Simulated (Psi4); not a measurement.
**B3LYP/6-31G(d) (spherical functions) run of C5H10 (1-pentene)**

What is the energy change on altering one bond length of C5H10 (1-pentene) at B3LYP/6-31G* (spherical functions)? 

The results are computed with Psi4 1.11.

2 further runs of the same task are left out: 2 that didn't finish.

### 1 The molecule

C5H10: 15 atoms, total charge 0, spin state singlet. As SMILES, `C=CCCC`. The coordinates come from a PBE0-D4/def2-TZVP relaxation. This is one conformer, not always the lowest.

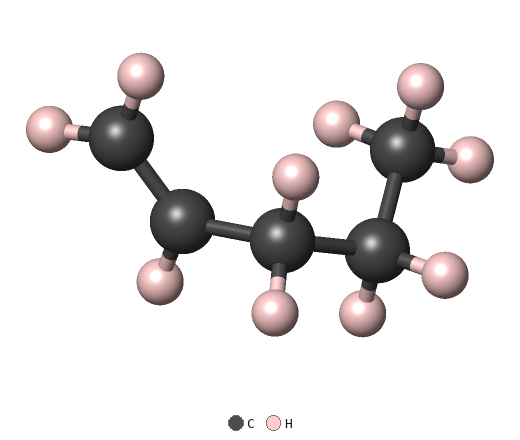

The structure, seen from a chosen angle (carbon dark grey, hydrogen pink).

### 2 The energy at B3LYP/6-31G(d) (spherical functions)

File input.json:

```json
{
 "schema_name": "qcschema_input",
 "schema_version": 1,
 "molecule": {
  "schema_name": "qcschema_molecule",
  "schema_version": 2,
  "symbols": ["C", "C", "C", "C", "C", "H", "H", "H", "H", "H", "H", "H", "H", "H", "H"],
  "geometry": [-0.88023443, 2.82495158, 3.10160749, -0.20163378, 0.47148667, 2.57683054, 1.76368139, -0.28553762, 0.70222223, 0.72338716, -1.95870113, -1.41200336, -1.1653941, -0.60679106, -3.09707215, -2.3287095, 3.24390387, 4.48791057, 0.00075589, 4.42347091, 2.16335847, -1.14366225, -1.07525416, 3.55778737, 3.26620263, -1.31978473, 1.68620262, 2.63579, 1.40709007, -0.11017103, 2.3052769, -2.65090781, -2.5509413, -0.15968186, -3.63469923, -0.57428777, -0.29800981, 1.03141252, -4.01207754, -2.7820548, 0.07766774, -2.01085757, -1.87536421, -1.85382133, -4.5808851],
  "molecular_charge": 0,
  "molecular_multiplicity": 1,
  "fix_symmetry": "c1",
  "fix_com": true,
  "fix_orientation": true
 },
 "driver": "energy",
 "model": {
  "method": "b3lyp",
  "basis": "6-31G*"
 },
 "keywords": {
  "puream": true,
  "e_convergence": 1e-09,
  "d_convergence": 1e-08,
  "scf_type": "pk",
  "dft_radial_points": 99,
  "dft_spherical_points": 590,
  "scf_properties": ["MULLIKEN_CHARGES", "MAYER_INDICES", "QUADRUPOLE"]
 }
}
```

Started as:

```console
$ psi4 --qcschema input.json -n 1 --memory 1600MB
```

stdout:

```text
[...]
  Running in c1 symmetry.
[...]
  Nuclear repulsion =  174.111530670141377
[...]
  Multiplicity = 1
[...]
  Nalpha       = 20
  Nbeta        = 20
[...]
    Number of basis functions: 90
[...]
   @RKS iter   1:  -196.09144043292306   -3.36030e-01   9.78205e-03 DIIS/ADIIS
[...]
   @RKS iter  11:  -196.53036377692166   -1.23919e-11   7.08819e-09 DIIS
[...]
    Orbital Energies [Eh]
    ---------------------
    Doubly Occupied:
       1A    -10.176140     2A    -10.172850     3A    -10.171681
       4A    -10.164676     5A    -10.158611     6A     -0.804995
       7A     -0.746673     8A     -0.675526     9A     -0.590548
      10A     -0.548023    11A     -0.459810    12A     -0.452231
      13A     -0.437184    14A     -0.400882    15A     -0.383019
      16A     -0.349904    17A     -0.344146    18A     -0.330001
      19A     -0.321852    20A     -0.250294
[...]
  @RKS Final Energy:  -196.53036377692166
   => Energetics <=
    Nuclear Repulsion Energy =            174.1115306701413772
    One-Electron Energy =                -607.4162758916775147
    Two-Electron Energy =                 261.7916535560298144
    DFT Exchange-Correlation Energy =     -25.0172721114153731
    Empirical Dispersion Energy =           0.0000000000000000
    VV10 Nonlocal Energy =                  0.0000000000000000
    Total Energy =                       -196.5303637769216607
[...]
 Multipole Moments:
 ------------------------------------------------------------------------------------
     Multipole            Electronic (a.u.)      Nuclear  (a.u.)        Total (a.u.)
 ------------------------------------------------------------------------------------
 L = 1.  Multiply by 2.5417464519 to convert [e a0] to [Debye]
 Dipole X            :         -1.0028938            1.0593804            0.0564866
 Dipole Y            :         -2.4328553            2.3215285           -0.1113268
 Dipole Z            :         -9.3255342            9.2855472           -0.0399870
 Magnitude           :                                                    0.1310853
 L = 2.  Multiply by 1.3450342976 to convert [e a0^2] to [Debye ang]
 Quadrupole XX       :       -100.5742940           75.8765896          -24.6977044
 Quadrupole XY       :         32.3153509          -32.2706659            0.0446850
[...]
  Mulliken Charges: (a.u.)
   Center  Symbol    Alpha    Beta     Spin     Total
       1     C     3.17017  3.17017  0.00000 -0.34035
       2     C     3.01633  3.01633  0.00000 -0.03265
       3     C     3.14678  3.14678  0.00000 -0.29357
       4     C     3.12498  3.12498  0.00000 -0.24996
       5     C     3.21938  3.21938  0.00000 -0.43876
       6     H     0.43258  0.43258  0.00000  0.13485
       7     H     0.43404  0.43404  0.00000  0.13192
       8     H     0.44016  0.44016  0.00000  0.11969
       9     H     0.43005  0.43005  0.00000  0.13990
      10     H     0.43317  0.43317  0.00000  0.13366
      11     H     0.43384  0.43384  0.00000  0.13233
[...]
```

The result, in JSON:

```text
{
 "driver": "energy",
 "model": {
  "method": "b3lyp",
  "basis": "6-31G*"
 },
 "success": true,
 "return_result": -196.53036377692166,
 "properties": {
  "calcinfo_nbasis": 90,
  "calcinfo_nmo": 90,
  "calcinfo_nalpha": 20,
  "calcinfo_nbeta": 20,
  "calcinfo_natom": 15,
  "nuclear_repulsion_energy": 174.11153067014138,
  "return_energy": -196.53036377692166,
  "scf_one_electron_energy": -607.4162758916775,
  "scf_two_electron_energy": 261.7916535560298,
  "scf_xc_energy": -25.017272111415373,
  "scf_dipole_moment": [0.05648661858376003, -0.11132681685513557, -0.039987008318883355],
  "scf_total_energy": -196.53036377692166,
  "scf_iterations": 11
 }
}
```

Run time: 1.9 min. Hardware: 1 thread of Intel Xeon at 2.50GHz (Skylake/Cascade Lake), shared host; peak memory 0.99 GiB.

### 3 The distorted shape: energy and gradient at B3LYP/6-31G(d) (spherical functions)

File job.dat:

```
memory 1600 MB

molecule {
  C     -0.519669     1.681723     1.682958
  C     -0.106700     0.249500     1.363600
  C      0.933300    -0.151100     0.371600
  C      0.382800    -1.036500    -0.747200
  C     -0.616700    -0.321100    -1.638900
  H     -1.286169     1.903423     2.416558
  H     -0.053469     2.527623     1.186458
  H     -0.605200    -0.569000     1.882700
  H      1.728400    -0.698400     0.892300
  H      1.394800     0.744600    -0.058300
  H      1.219900    -1.402800    -1.349900
  H     -0.084500    -1.923400    -0.303900
  H     -0.157700     0.545800    -2.123100
  H     -1.472200     0.041100    -1.064100
  H     -0.992400    -0.981000    -2.424100
  units angstrom
  symmetry c1
}

set globals {
  basis 6-31G*
  reference rks
  puream true
  e_convergence 1e-09
  d_convergence 1e-08
  scf_type pk
  dft_radial_points 99
  dft_spherical_points 590
}

energy_value, wavefunction = gradient("b3lyp", return_wfn=True)
oeprop(wavefunction, "WIBERG_LOWDIN_INDICES", "QUADRUPOLE", "MAYER_INDICES")
```

Started as:

```console
$ psi4 -n 1 job.dat job.out
```

job.out (excerpt; [...] marks lines left out):

```text
[...]
  Running in c1 symmetry.
[...]
  Nuclear repulsion =  170.407540140234090
[...]
  Multiplicity = 1
[...]
  Nalpha       = 20
  Nbeta        = 20
[...]
    Number of basis functions: 90
[...]
   @RKS iter   1:  -196.10758630623758   -5.73432e-01   9.25743e-03 ADIIS/DIIS
[...]
   @RKS iter  12:  -196.50131830031447   -1.10845e-12   4.81643e-09 DIIS
[...]
    Orbital Energies [Eh]
    ---------------------
    Doubly Occupied:
       1A    -10.201665     2A    -10.188320     3A    -10.177319
       4A    -10.173807     5A    -10.158826     6A     -0.799665
       7A     -0.726073     8A     -0.667311     9A     -0.596520
      10A     -0.552467    11A     -0.452215    12A     -0.448936
      13A     -0.432493    14A     -0.398304    15A     -0.378921
      16A     -0.357631    17A     -0.344264    18A     -0.329232
      19A     -0.327074    20A     -0.224067
[...]
  @RKS Final Energy:  -196.50131830031447
   => Energetics <=
    Nuclear Repulsion Energy =            170.4075401402340901
    One-Electron Energy =                -600.0194809781767162
    Two-Electron Energy =                 258.0381511769122085
    DFT Exchange-Correlation Energy =     -24.9275286392840556
    Empirical Dispersion Energy =           0.0000000000000000
    VV10 Nonlocal Energy =                  0.0000000000000000
    Total Energy =                       -196.5013183003144377
[...]
  -Total Gradient:
     Atom            X                  Y                   Z
    ------   -----------------  -----------------  -----------------
       1       -0.035182563822     0.121732003596     0.027688520832
       2        0.036440455139    -0.122236323704    -0.029974856383
       3       -0.002108033778    -0.008342111407    -0.002819013192
       4       -0.000452704181     0.004968196679     0.001605089301
       5        0.003548989145    -0.001604274504     0.003017184886
       6        0.000731819496     0.004125229701    -0.001050695028
       7       -0.002338895745     0.002958185537     0.001928956999
       8        0.002870934428    -0.003705464665    -0.002605113347
       9       -0.002277429166     0.001385856946    -0.001494126842
      10       -0.001601126139    -0.000981188629     0.000961531232
      11       -0.001989123433     0.000926992525     0.001144896931
      12        0.000870001680     0.002091285072    -0.000672040612
[...]
```

It took 2.2 min on 1 thread of Intel Xeon at 2.50GHz (Skylake/Cascade Lake), shared host; peak memory 0.98 GiB.

### 4 Outcome

Level: B3LYP/6-31G* (spherical functions).

| quantity | value |
| --- | --- |
| first shape: total energy | -196.53036 Eh |
| first shape: dipole moment | 0.33 D |
| first shape: HOMO energy | -6.81 eV |
| first shape: LUMO energy | 0.74 eV |
| first shape: HOMO–LUMO gap | 7.56 eV |
| distorted shape: total energy | -196.50132 Eh |
| distorted shape: dipole moment | 0.45 D |
| distorted shape: HOMO energy | -6.10 eV |
| distorted shape: LUMO energy | -0.28 eV |
| distorted shape: HOMO–LUMO gap | 5.82 eV |
| distorted shape: largest force on an atom | 6.738 eV/Å |
| energy change with the C1–C2 bond stretched from 1.326 to 1.524 Å | 0.790 eV |

**Reading.** With the C1–C2 bond stretched from 1.326 to 1.524 Å the energy rises by 0.79 eV (76.3 kJ/mol). The first shape isn't relaxed at this level, so the change isn't measured from a minimum.
